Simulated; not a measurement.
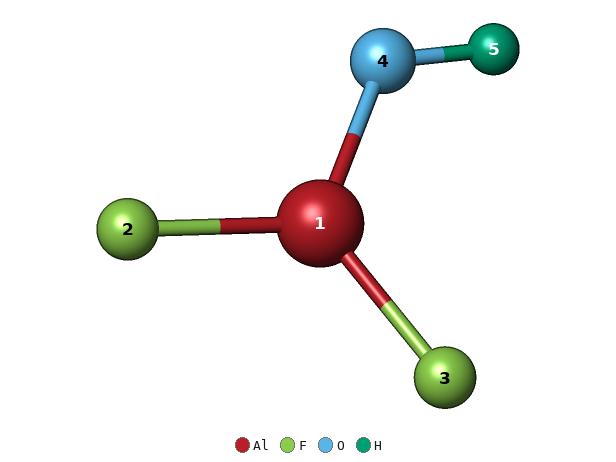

Computed geometry: PBE0-D4/def2-TZVP optimisation.

> What is the geometry at Al1?

Al1 has 3 neighbours (F2 at 1.63, F3 at 1.64, O4 at 1.67 Å); the arrangement is trigonal planar.

> How are the neighbours of atom 4 arranged?

O4 has 2 neighbours (Al1 at 1.67, H5 at 0.96 Å); the arrangement is bent.

Cost: the PBE0-D4/def2-TZVP relaxation behind this (5 atoms in its input) took 15 s (wall time) on 2 threads (processor not recorded). The program was a development build.
